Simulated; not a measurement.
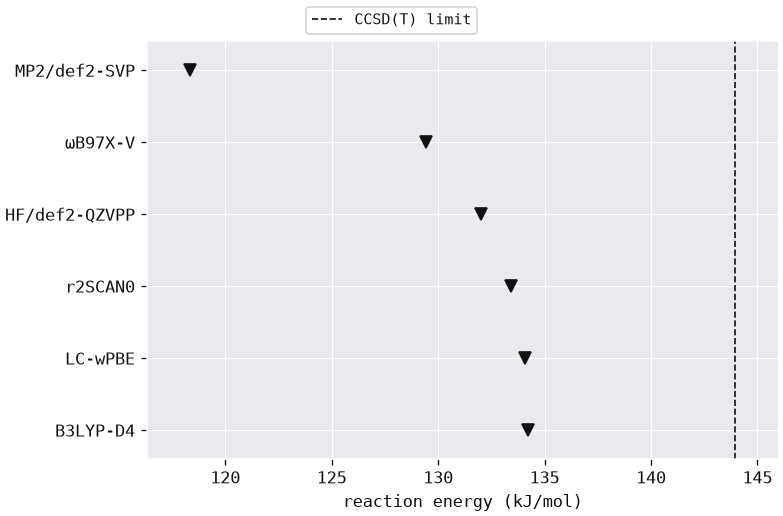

Electronic reaction energy of CH₆FNOSi (OCN[SiH2]F) → CH₆FNOSi (NC(F)O[SiH3]) (SMILES in brackets) at several levels (functionals in def2-TZVPP unless a basis is named), isolated molecules at PBE0-D4 triple-zeta geometries, minima by their frequencies, no zero-point or thermal terms. The line is frozen-core CCSD(T) at the basis limit (MP2 extrapolated from triple and quadruple zeta, plus CCSD(T) less MP2 in a smaller set). No dispersion term is added to r2SCAN0 and LC-wPBE. The distance of MP2/def2-SVP to the limit includes basis error. The limit lies 6.3 kJ/mol from CCSD(T)/def2-TZVPP, so the line itself is uncertain by a part of that.

### What range do the values span, the line included?

From 118.4 kJ/mol (MP2/def2-SVP) to 144.0 kJ/mol (CCSD(T) limit).

### Give the values.

```tsv
level	kJ/mol	less CCSD(T) limit
MP2/def2-SVP	118.4	−25.6
ωB97X-V	129.4	−14.5
HF/def2-QZVPP	132.0	−11.9
r2SCAN0	133.4	−10.5
LC-wPBE	134.1	−9.9
B3LYP-D4	134.2	−9.7
CCSD(T) limit	144.0	0.0
```

Known limits of this run: one conformer of each flexible molecule.
